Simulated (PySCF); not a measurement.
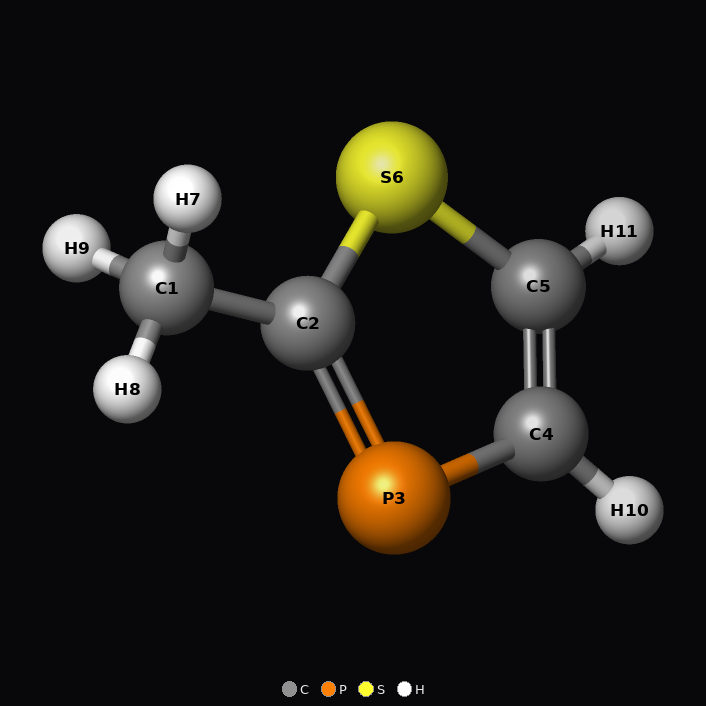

The computed structure is the end point of a GFN2-xTB optimisation. No frequency run is at hand to confirm it as a minimum. Properties computed with B3LYP/pcJ-1 indirect spin-spin coupling, non-relativistic, gas phase (PySCF 2.14.0). Isotopes: 13C, 1H, 31P, 33S.

Give the spin–spin coupling constants of these pairs, with the number of bonds between them: P3/C4, C1/P3, P3/S6, P3/H10, P3/C5, P3/H8, P3/H7, P3/H11, P3/H9.

| pair | bonds apart | J (Hz) |
| --- | --- | --- |
| P3, C4 | 1 | −60.2 |
| C1, P3 | 2 | 32.4 |
| P3, S6 | 2 | −12.6 |
| P3, H10 | 2 | 46.6 |
| P3, C5 | 2 | −13.8 |
| P3, H8 | 3 | 11.4 |
| P3, H7 | 3 | 16.9 |
| P3, H11 | 3 | 6.8 |
| P3, H9 | 3 | 16.8 |

The geometry is semi-empirical. Around P such bond lengths and angles can be off by a tenth of an ångström or more and by several degrees, and values that hang on the shape move with them.

The B3LYP/pcJ-1 indirect spin-spin coupling run behind this (11 atoms in its input) took 32 s on one thread (processor not recorded).
